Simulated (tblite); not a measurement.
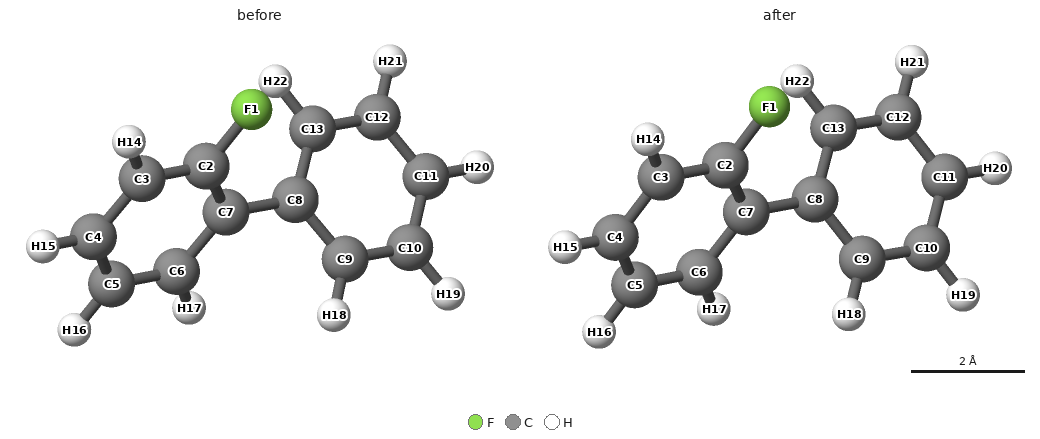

The structure of C₁₂H₉F before (left) and after (right) a relaxation, at one scale.

A ball-and-stick model, seen at a tilt.

Method: GFN2-xTB geometry optimisation, gas phase (tblite). 

Q: Summarise the run.

A: After 47 geometry steps the energy has fallen by 0.077 eV. The largest moves after the best rigid fit, 0.10 Å, are those of H18 and H19. Largest moves by element: H 0.10 Å, F 0.08 Å, C 0.06 Å. Some distances before and after: C12–C13 1.399 → 1.383 Å, C2–C7 1.407 → 1.393 Å, C10–C11 1.395 → 1.385 Å, C7–C8 1.480 → 1.472 Å. The run took 0.29 s on 2 threads of Intel(R) Xeon(R) 6975P-C (shared host).
